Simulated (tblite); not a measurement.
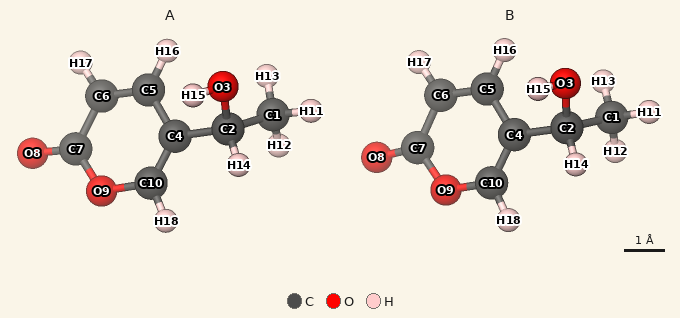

Two geometries of C7H8O3, drawn at one scale. One is the start of a relaxation, the other its converged end. Style: ball-and-stick. Shown at a tilt.

Computed with GFN2-xTB geometry optimisation, gas phase in tblite 0.8.0. 

Question: Which of the two is the end point?

Answer: Structure B is the relaxed one. The energy falls by 5.55 kcal/mol in 95 geometry steps. The largest move after the best rigid fit is that of H15, 0.21 Å. Largest moves by element: H 0.21 Å, O 0.16 Å, C 0.09 Å. Some distances before and after: O9–C10 1.414 → 1.332 Å, C6–C7 1.480 → 1.449 Å, C4–C5 1.459 → 1.429 Å, C4–C10 1.324 → 1.351 Å. Among the angles between lasting bonds that change: C6–C7–O8 120.2° → 126.4°, O8–C7–O9 122.9° → 118.0°, H11–C1–H13 105.5° → 108.6°.

Cost: the GFN2-xTB geometry optimisation behind this (18 atoms in its input) needed 0.67 s (wall time) on one thread of Arm Neoverse V1, with a peak memory of 0.18 GiB. The host was shared, so the time is rough.
